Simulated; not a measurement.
**Run report: Si2H4Cl2O, molecular dynamics (part 1 of 3)**

System: Si2H4Cl2O.
Method: RKS PBE/def2-SVP.

It belongs to a series of runs on one base structure; here: dynamics from the start.

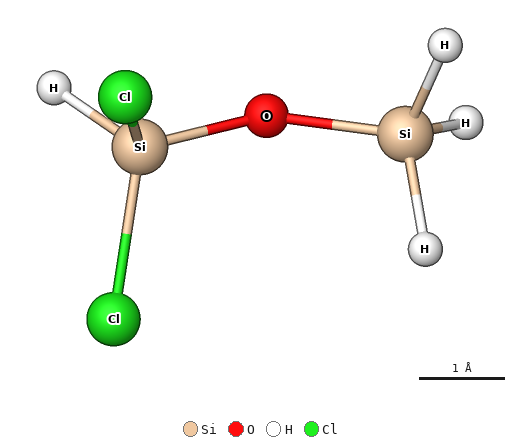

*The input geometry (ball-and-stick view, seen at a tilt).*

Bond lengths as drawn: Cl–Si 2.07 Å, H–Si 1.49 to 1.50 Å and O–Si 1.65 to 1.69 Å.

## Input file
```yaml
crystal:
  periodic: [false, false, false]
  atoms:
    - { symbol: Si, position_ang: [0.005324, -0.039554, -0.089638] }
    - { symbol: O, position_ang: [-0.20118, -0.235161, 1.533835] }
    - { symbol: Si, position_ang: [-1.385814, -0.402394, 2.727248] }
    - { symbol: H, position_ang: [-2.553367, -1.180402, 2.189474] }
    - { symbol: H, position_ang: [-0.757427, -1.136266, 3.872737] }
    - { symbol: H, position_ang: [-1.840657, 0.956175, 3.175678] }
    - { symbol: H, position_ang: [1.451582, 0.145414, -0.376262] }
    - { symbol: Cl, position_ang: [-1.054798, 1.615086, -0.744221] }
    - { symbol: Cl, position_ang: [-0.696262, -1.7036, -1.100652] }
basis:
  gaussian: { orbitals: def2-SVP }
hamiltonian:
  xc: pbe
md:
  timestep: 0.5
  n_steps: 100
  ensemble: nve
  temperature: 1000.0
  initial_velocities: maxwell_boltzmann
  seed: 263862
  masses: [{ species: H, mass: 2.014 }]
```

Machine: 2 threads of Intel Xeon (Sapphire Rapids), 32 GiB of memory available, shared host.

Run as:
```bash
dft run input.yaml --threads 2 --pin off --max-ram 3072MiB --backend cpu --events-out ev --progress --plain --runs-dir out
```

## Log
```
Engine: dft, x86_64-unknown-linux-gnu
Functional definition: PBE
  parameter kappa = 0.804
  parameter beta = 0.06672455060314922
  exchange = pbe_x(kappa = kappa, mu = beta*pi^2/3)
  correlation = pbe_c(beta = beta)
1157 factors; their error is unknown
mean field evaluation 1: about -42876.9756 eV, gradient 5.4e1 eV
mean field evaluation 2: about -42845.3157 eV, gradient 1.3e2 eV
mean field evaluation 4: about -42882.1756 eV, gradient 6.5e0 eV
mean field evaluation 8: about -42882.2000 eV, gradient 1.2e-1 eV
mean field evaluation 16: about -42882.2000 eV, gradient 4.2e-5 eV
mean field -42882.20002011 eV, -1575.8917841399 hartree, gradient 4.2e-5 eV, S^2 0.000000; 0 other end points of the search recorded, 0 dependent functions left out
the calculation of the forces begins
reference -42882.20005642 eV, -1575.8917854744 hartree; 37, 37 occupied and 69, 69 virtual orbitals, 1157 factors
md step     0: t =     0.00 fs  T =  1000.0 K  F+E_penalty+E_count = -42882.20002011 eV  E_kin = 0.904820 eV  conserved = -42881.29520012 eV  (26 SCF iters)
these checks for a lower state are left out or cut short: starts, cluster_reference, orbital_swaps, neighbouring_geometries, increment
1157 factors; their error is unknown
mean field -42882.19510571 eV, -1575.8916035389 hartree, gradient 1.7e-5 eV, S^2 0.000000; 0 other end points of the search recorded, 0 dependent functions left out
the calculation of the forces begins
reference -42882.19514199 eV, -1575.8916048721 hartree; 37, 37 occupied and 69, 69 virtual orbitals, 1157 factors
md step     1: t =     0.50 fs  T =   994.6 K  F+E_penalty+E_count = -42882.19510571 eV  E_kin = 0.899929 eV  conserved = -42881.29517671 eV  (29 SCF iters)
[... from here on the SCF iterations and repeated set-up lines of each step are left out, up to the last step ...]
md step     2: t =     1.00 fs  T =   978.8 K  F+E_penalty+E_count = -42882.18072281 eV  E_kin = 0.885601 eV  conserved = -42881.29512199 eV  (30 SCF iters)
md step     3: t =     1.50 fs  T =   953.4 K  F+E_penalty+E_count = -42882.15771305 eV  E_kin = 0.862671 eV  conserved = -42881.29504169 eV  (29 SCF iters)
md step     4: t =     2.00 fs  T =   919.9 K  F+E_penalty+E_count = -42882.12732838 eV  E_kin = 0.832386 eV  conserved = -42881.29494229 eV  (29 SCF iters)
md step     5: t =     2.50 fs  T =   880.1 K  F+E_penalty+E_count = -42882.09112382 eV  E_kin = 0.796291 eV  conserved = -42881.29483297 eV  (29 SCF iters)
md step     6: t =     3.00 fs  T =   835.6 K  F+E_penalty+E_count = -42882.05082138 eV  E_kin = 0.756099 eV  conserved = -42881.29472257 eV  (29 SCF iters)
md step     7: t =     3.50 fs  T =   788.6 K  F+E_penalty+E_count = -42882.00816535 eV  E_kin = 0.713545 eV  conserved = -42881.29462033 eV  (29 SCF iters)
md step     8: t =     4.00 fs  T =   740.7 K  F+E_penalty+E_count = -42881.96477725 eV  E_kin = 0.670243 eV  conserved = -42881.29453431 eV  (29 SCF iters)
md step     9: t =     4.50 fs  T =   693.6 K  F+E_penalty+E_count = -42881.92203008 eV  E_kin = 0.627560 eV  conserved = -42881.29447016 eV  (29 SCF iters)
md step    10: t =     5.00 fs  T =   648.2 K  F+E_penalty+E_count = -42881.88095836 eV  E_kin = 0.586527 eV  conserved = -42881.29443114 eV  (29 SCF iters)
md step    11: t =     5.50 fs  T =   605.4 K  F+E_penalty+E_count = -42881.84221146 eV  E_kin = 0.547796 eV  conserved = -42881.29441564 eV  (29 SCF iters)
md step    12: t =     6.00 fs  T =   565.5 K  F+E_penalty+E_count = -42881.80606225 eV  E_kin = 0.511641 eV  conserved = -42881.29442081 eV  (29 SCF iters)
md step    13: t =     6.50 fs  T =   528.3 K  F+E_penalty+E_count = -42881.77245511 eV  E_kin = 0.478014 eV  conserved = -42881.29444119 eV  (29 SCF iters)
md step    14: t =     7.00 fs  T =   493.6 K  F+E_penalty+E_count = -42881.74108915 eV  E_kin = 0.446619 eV  conserved = -42881.29447045 eV  (29 SCF iters)
md step    15: t =     7.50 fs  T =   460.9 K  F+E_penalty+E_count = -42881.71151638 eV  E_kin = 0.417014 eV  conserved = -42881.29450235 eV  (30 SCF iters)
md step    16: t =     8.00 fs  T =   429.6 K  F+E_penalty+E_count = -42881.68323900 eV  E_kin = 0.388707 eV  conserved = -42881.29453169 eV  (30 SCF iters)
md step    17: t =     8.50 fs  T =   399.2 K  F+E_penalty+E_count = -42881.65579214 eV  E_kin = 0.361237 eV  conserved = -42881.29455474 eV  (28 SCF iters)
md step    18: t =     9.00 fs  T =   369.4 K  F+E_penalty+E_count = -42881.62880478 eV  E_kin = 0.334235 eV  conserved = -42881.29456950 eV  (31 SCF iters)
md step    19: t =     9.50 fs  T =   339.8 K  F+E_penalty+E_count = -42881.60203635 eV  E_kin = 0.307461 eV  conserved = -42881.29457503 eV  (30 SCF iters)
md step    20: t =    10.00 fs  T =   310.4 K  F+E_penalty+E_count = -42881.57539435 eV  E_kin = 0.280822 eV  conserved = -42881.29457206 eV  (30 SCF iters)
md step    21: t =    10.50 fs  T =   281.1 K  F+E_penalty+E_count = -42881.54893523 eV  E_kin = 0.254375 eV  conserved = -42881.29456024 eV  (30 SCF iters)
md step    22: t =    11.00 fs  T =   252.3 K  F+E_penalty+E_count = -42881.52286311 eV  E_kin = 0.228323 eV  conserved = -42881.29454047 eV  (30 SCF iters)
md step    23: t =    11.50 fs  T =   224.4 K  F+E_penalty+E_count = -42881.49752182 eV  E_kin = 0.203010 eV  conserved = -42881.29451145 eV  (30 SCF iters)
md step    24: t =    12.00 fs  T =   197.7 K  F+E_penalty+E_count = -42881.47339732 eV  E_kin = 0.178923 eV  conserved = -42881.29447479 eV  (30 SCF iters)
md step    25: t =    12.50 fs  T =   173.2 K  F+E_penalty+E_count = -42881.45111012 eV  E_kin = 0.156680 eV  conserved = -42881.29442997 eV  (30 SCF iters)
md step    26: t =    13.00 fs  T =   151.4 K  F+E_penalty+E_count = -42881.43141249 eV  E_kin = 0.137034 eV  conserved = -42881.29437819 eV  (31 SCF iters)
md step    27: t =    13.50 fs  T =   133.6 K  F+E_penalty+E_count = -42881.41516878 eV  E_kin = 0.120848 eV  conserved = -42881.29432099 eV  (30 SCF iters)
md step    28: t =    14.00 fs  T =   120.5 K  F+E_penalty+E_count = -42881.40332017 eV  E_kin = 0.109057 eV  conserved = -42881.29426285 eV  (30 SCF iters)
md step    29: t =    14.50 fs  T =   113.4 K  F+E_penalty+E_count = -42881.39681902 eV  E_kin = 0.102610 eV  conserved = -42881.29420897 eV  (30 SCF iters)
md step    30: t =    15.00 fs  T =   113.1 K  F+E_penalty+E_count = -42881.39653993 eV  E_kin = 0.102374 eV  conserved = -42881.29416570 eV  (30 SCF iters)
md step    31: t =    15.50 fs  T =   120.5 K  F+E_penalty+E_count = -42881.40317224 eV  E_kin = 0.109031 eV  conserved = -42881.29414149 eV  (30 SCF iters)
md step    32: t =    16.00 fs  T =   135.9 K  F+E_penalty+E_count = -42881.41710311 eV  E_kin = 0.122961 eV  conserved = -42881.29414237 eV  (30 SCF iters)
md step    33: t =    16.50 fs  T =   159.3 K  F+E_penalty+E_count = -42881.43832113 eV  E_kin = 0.144149 eV  conserved = -42881.29417175 eV  (30 SCF iters)
md step    34: t =    17.00 fs  T =   190.2 K  F+E_penalty+E_count = -42881.46635809 eV  E_kin = 0.172128 eV  conserved = -42881.29423021 eV  (29 SCF iters)
md step    35: t =    17.50 fs  T =   227.6 K  F+E_penalty+E_count = -42881.50028405 eV  E_kin = 0.205970 eV  conserved = -42881.29431417 eV  (29 SCF iters)
md step    36: t =    18.00 fs  T =   270.1 K  F+E_penalty+E_count = -42881.53876549 eV  E_kin = 0.244349 eV  conserved = -42881.29441659 eV  (27 SCF iters)
md step    37: t =    18.50 fs  T =   315.7 K  F+E_penalty+E_count = -42881.58017800 eV  E_kin = 0.285651 eV  conserved = -42881.29452736 eV  (29 SCF iters)
md step    38: t =    19.00 fs  T =   362.6 K  F+E_penalty+E_count = -42881.62275845 eV  E_kin = 0.328123 eV  conserved = -42881.29463502 eV  (29 SCF iters)
md step    39: t =    19.50 fs  T =   409.0 K  F+E_penalty+E_count = -42881.66477489 eV  E_kin = 0.370044 eV  conserved = -42881.29473114 eV  (29 SCF iters)
md step    40: t =    20.00 fs  T =   453.0 K  F+E_penalty+E_count = -42881.70467923 eV  E_kin = 0.409872 eV  conserved = -42881.29480693 eV  (29 SCF iters)
md step    41: t =    20.50 fs  T =   493.3 K  F+E_penalty+E_count = -42881.74123794 eV  E_kin = 0.446381 eV  conserved = -42881.29485729 eV  (29 SCF iters)
md step    42: t =    21.00 fs  T =   529.1 K  F+E_penalty+E_count = -42881.77361492 eV  E_kin = 0.478736 eV  conserved = -42881.29487902 eV  (29 SCF iters)
md step    43: t =    21.50 fs  T =   559.8 K  F+E_penalty+E_count = -42881.80141153 eV  E_kin = 0.506537 eV  conserved = -42881.29487447 eV  (29 SCF iters)
md step    44: t =    22.00 fs  T =   585.5 K  F+E_penalty+E_count = -42881.82465054 eV  E_kin = 0.529803 eV  conserved = -42881.29484719 eV  (29 SCF iters)
md step    45: t =    22.50 fs  T =   606.7 K  F+E_penalty+E_count = -42881.84372169 eV  E_kin = 0.548920 eV  conserved = -42881.29480197 eV  (28 SCF iters)
md step    46: t =    23.00 fs  T =   623.9 K  F+E_penalty+E_count = -42881.85929419 eV  E_kin = 0.564548 eV  conserved = -42881.29474665 eV  (28 SCF iters)
md step    47: t =    23.50 fs  T =   638.3 K  F+E_penalty+E_count = -42881.87220063 eV  E_kin = 0.577512 eV  conserved = -42881.29468902 eV  (28 SCF iters)
md step    48: t =    24.00 fs  T =   650.6 K  F+E_penalty+E_count = -42881.88331449 eV  E_kin = 0.588677 eV  conserved = -42881.29463711 eV  (28 SCF iters)
md step    49: t =    24.50 fs  T =   661.8 K  F+E_penalty+E_count = -42881.89343036 eV  E_kin = 0.598833 eV  conserved = -42881.29459718 eV  (28 SCF iters)
md step    50: t =    25.00 fs  T =   672.6 K  F+E_penalty+E_count = -42881.90316570 eV  E_kin = 0.608592 eV  conserved = -42881.29457329 eV  (28 SCF iters)
md step    51: t =    25.50 fs  T =   683.4 K  F+E_penalty+E_count = -42881.91289489 eV  E_kin = 0.618328 eV  conserved = -42881.29456704 eV  (28 SCF iters)
md step    52: t =    26.00 fs  T =   694.2 K  F+E_penalty+E_count = -42881.92272352 eV  E_kin = 0.628146 eV  conserved = -42881.29457788 eV  (28 SCF iters)
md step    53: t =    26.50 fs  T =   705.0 K  F+E_penalty+E_count = -42881.93250088 eV  E_kin = 0.637899 eV  conserved = -42881.29460151 eV  (28 SCF iters)
md step    54: t =    27.00 fs  T =   715.3 K  F+E_penalty+E_count = -42881.94187196 eV  E_kin = 0.647238 eV  conserved = -42881.29463364 eV  (29 SCF iters)
md step    55: t =    27.50 fs  T =   724.7 K  F+E_penalty+E_count = -42881.95034695 eV  E_kin = 0.655678 eV  conserved = -42881.29466907 eV  (27 SCF iters)
md step    56: t =    28.00 fs  T =   732.4 K  F+E_penalty+E_count = -42881.95738146 eV  E_kin = 0.662679 eV  conserved = -42881.29470282 eV  (29 SCF iters)
md step    57: t =    28.50 fs  T =   738.0 K  F+E_penalty+E_count = -42881.96245151 eV  E_kin = 0.667720 eV  conserved = -42881.29473130 eV  (30 SCF iters)
md step    58: t =    29.00 fs  T =   740.9 K  F+E_penalty+E_count = -42881.96511179 eV  E_kin = 0.670360 eV  conserved = -42881.29475196 eV  (30 SCF iters)
md step    59: t =    29.50 fs  T =   740.8 K  F+E_penalty+E_count = -42881.96503349 eV  E_kin = 0.670270 eV  conserved = -42881.29476355 eV  (30 SCF iters)
md step    60: t =    30.00 fs  T =   737.4 K  F+E_penalty+E_count = -42881.96202122 eV  E_kin = 0.667254 eV  conserved = -42881.29476733 eV  (30 SCF iters)
md step    61: t =    30.50 fs  T =   730.8 K  F+E_penalty+E_count = -42881.95600751 eV  E_kin = 0.661244 eV  conserved = -42881.29476400 eV  (30 SCF iters)
md step    62: t =    31.00 fs  T =   720.9 K  F+E_penalty+E_count = -42881.94704037 eV  E_kin = 0.652284 eV  conserved = -42881.29475609 eV  (30 SCF iters)
md step    63: t =    31.50 fs  T =   707.9 K  F+E_penalty+E_count = -42881.93525804 eV  E_kin = 0.640516 eV  conserved = -42881.29474240 eV  (30 SCF iters)
md step    64: t =    32.00 fs  T =   692.0 K  F+E_penalty+E_count = -42881.92087818 eV  E_kin = 0.626153 eV  conserved = -42881.29472560 eV  (31 SCF iters)
md step    65: t =    32.50 fs  T =   673.6 K  F+E_penalty+E_count = -42881.90417843 eV  E_kin = 0.609473 eV  conserved = -42881.29470519 eV  (31 SCF iters)
md step    66: t =    33.00 fs  T =   653.0 K  F+E_penalty+E_count = -42881.88549645 eV  E_kin = 0.590816 eV  conserved = -42881.29468067 eV  (31 SCF iters)
md step    67: t =    33.50 fs  T =   630.6 K  F+E_penalty+E_count = -42881.86523450 eV  E_kin = 0.570583 eV  conserved = -42881.29465135 eV  (30 SCF iters)
md step    68: t =    34.00 fs  T =   607.0 K  F+E_penalty+E_count = -42881.84386986 eV  E_kin = 0.549253 eV  conserved = -42881.29461725 eV  (30 SCF iters)
md step    69: t =    34.50 fs  T =   582.9 K  F+E_penalty+E_count = -42881.82196148 eV  E_kin = 0.527384 eV  conserved = -42881.29457789 eV  (29 SCF iters)
md step    70: t =    35.00 fs  T =   558.8 K  F+E_penalty+E_count = -42881.80015004 eV  E_kin = 0.505616 eV  conserved = -42881.29453407 eV  (30 SCF iters)
md step    71: t =    35.50 fs  T =   535.6 K  F+E_penalty+E_count = -42881.77913977 eV  E_kin = 0.484652 eV  conserved = -42881.29448812 eV  (30 SCF iters)
md step    72: t =    36.00 fs  T =   514.2 K  F+E_penalty+E_count = -42881.75965846 eV  E_kin = 0.465214 eV  conserved = -42881.29444435 eV  (28 SCF iters)
md step    73: t =    36.50 fs  T =   495.1 K  F+E_penalty+E_count = -42881.74239334 eV  E_kin = 0.447986 eV  conserved = -42881.29440745 eV  (28 SCF iters)
md step    74: t =    37.00 fs  T =   479.1 K  F+E_penalty+E_count = -42881.72791368 eV  E_kin = 0.433530 eV  conserved = -42881.29438374 eV  (28 SCF iters)
md step    75: t =    37.50 fs  T =   466.6 K  F+E_penalty+E_count = -42881.71658511 eV  E_kin = 0.422207 eV  conserved = -42881.29437772 eV  (30 SCF iters)
md step    76: t =    38.00 fs  T =   457.7 K  F+E_penalty+E_count = -42881.70850023 eV  E_kin = 0.414108 eV  conserved = -42881.29439205 eV  (29 SCF iters)
md step    77: t =    38.50 fs  T =   452.0 K  F+E_penalty+E_count = -42881.70343804 eV  E_kin = 0.409012 eV  conserved = -42881.29442608 eV  (29 SCF iters)
md step    78: t =    39.00 fs  T =   449.1 K  F+E_penalty+E_count = -42881.70086901 eV  E_kin = 0.406392 eV  conserved = -42881.29447684 eV  (29 SCF iters)
md step    79: t =    39.50 fs  T =   448.1 K  F+E_penalty+E_count = -42881.70000546 eV  E_kin = 0.405468 eV  conserved = -42881.29453747 eV  (29 SCF iters)
md step    80: t =    40.00 fs  T =   447.9 K  F+E_penalty+E_count = -42881.69990040 eV  E_kin = 0.405299 eV  conserved = -42881.29460119 eV  (29 SCF iters)
md step    81: t =    40.50 fs  T =   447.5 K  F+E_penalty+E_count = -42881.69956848 eV  E_kin = 0.404910 eV  conserved = -42881.29465886 eV  (29 SCF iters)
md step    82: t =    41.00 fs  T =   445.9 K  F+E_penalty+E_count = -42881.69812065 eV  E_kin = 0.403419 eV  conserved = -42881.29470187 eV  (30 SCF iters)
md step    83: t =    41.50 fs  T =   442.3 K  F+E_penalty+E_count = -42881.69488701 eV  E_kin = 0.400162 eV  conserved = -42881.29472539 eV  (30 SCF iters)
md step    84: t =    42.00 fs  T =   436.3 K  F+E_penalty+E_count = -42881.68950316 eV  E_kin = 0.394777 eV  conserved = -42881.29472620 eV  (30 SCF iters)
md step    85: t =    42.50 fs  T =   428.0 K  F+E_penalty+E_count = -42881.68195716 eV  E_kin = 0.387253 eV  conserved = -42881.29470454 eV  (29 SCF iters)
md step    86: t =    43.00 fs  T =   417.7 K  F+E_penalty+E_count = -42881.67258592 eV  E_kin = 0.377922 eV  conserved = -42881.29466414 eV  (29 SCF iters)
md step    87: t =    43.50 fs  T =   406.1 K  F+E_penalty+E_count = -42881.66202179 eV  E_kin = 0.367412 eV  conserved = -42881.29460988 eV  (30 SCF iters)
md step    88: t =    44.00 fs  T =   394.1 K  F+E_penalty+E_count = -42881.65110439 eV  E_kin = 0.356554 eV  conserved = -42881.29455003 eV  (30 SCF iters)
md step    89: t =    44.50 fs  T =   382.7 K  F+E_penalty+E_count = -42881.64076023 eV  E_kin = 0.346268 eV  conserved = -42881.29449255 eV  (30 SCF iters)
md step    90: t =    45.00 fs  T =   372.9 K  F+E_penalty+E_count = -42881.63187683 eV  E_kin = 0.337432 eV  conserved = -42881.29444483 eV  (31 SCF iters)
md step    91: t =    45.50 fs  T =   365.6 K  F+E_penalty+E_count = -42881.62518670 eV  E_kin = 0.330773 eV  conserved = -42881.29441358 eV  (31 SCF iters)
md step    92: t =    46.00 fs  T =   361.1 K  F+E_penalty+E_count = -42881.62117429 eV  E_kin = 0.326773 eV  conserved = -42881.29440128 eV  (30 SCF iters)
md step    93: t =    46.50 fs  T =   359.9 K  F+E_penalty+E_count = -42881.62002790 eV  E_kin = 0.325619 eV  conserved = -42881.29440840 eV  (29 SCF iters)
md step    94: t =    47.00 fs  T =   361.6 K  F+E_penalty+E_count = -42881.62163267 eV  E_kin = 0.327200 eV  conserved = -42881.29443257 eV  (31 SCF iters)
md step    95: t =    47.50 fs  T =   366.0 K  F+E_penalty+E_count = -42881.62560735 eV  E_kin = 0.331138 eV  conserved = -42881.29446956 eV  (31 SCF iters)
md step    96: t =    48.00 fs  T =   372.3 K  F+E_penalty+E_count = -42881.63137211 eV  E_kin = 0.336859 eV  conserved = -42881.29451328 eV  (31 SCF iters)
md step    97: t =    48.50 fs  T =   379.8 K  F+E_penalty+E_count = -42881.63823641 eV  E_kin = 0.343678 eV  conserved = -42881.29455806 eV  (31 SCF iters)
md step    98: t =    49.00 fs  T =   387.8 K  F+E_penalty+E_count = -42881.64548739 eV  E_kin = 0.350888 eV  conserved = -42881.29459932 eV  (31 SCF iters)
md step    99: t =    49.50 fs  T =   395.5 K  F+E_penalty+E_count = -42881.65246606 eV  E_kin = 0.357833 eV  conserved = -42881.29463319 eV  (31 SCF iters)
these checks for a lower state are left out or cut short: starts, cluster_reference, orbital_swaps, neighbouring_geometries, increment
1157 factors; their error is unknown
mean field evaluation 800: about -42881.6586 eV, gradient 2.0e-5 eV
mean field -42881.65862448 eV, -1575.8718882176 hartree, gradient 1.8e-5 eV, S^2 0.000000; 0 other end points of the search recorded, 0 dependent functions left out
the calculation of the forces begins
reference -42881.65866131 eV, -1575.8718895710 hartree; 37, 37 occupied and 69, 69 virtual orbitals, 1157 factors
1157 factors; their error is unknown
mean field -42881.65862448 eV, -1575.8718882176 hartree, gradient 1.7e-5 eV, S^2 0.000000; 1 other end points of the search recorded, 0 dependent functions left out
the calculation of the forces begins
reference -42881.65866131 eV, -1575.8718895710 hartree; 37, 37 occupied and 69, 69 virtual orbitals, 1157 factors
md step   100: t =    50.00 fs  T =   402.3 K  F+E_penalty+E_count = -42881.65862448 eV  E_kin = 0.363967 eV  conserved = -42881.29465774 eV  (28 SCF iters)
```

Run time: the PBE/def2-SVP dynamics run behind this (9 atoms in its input) needed 2.8 min on 2 threads of Intel Xeon Platinum 8488C (Sapphire Rapids). The machine was shared, so the time is rough. The program was a development build.
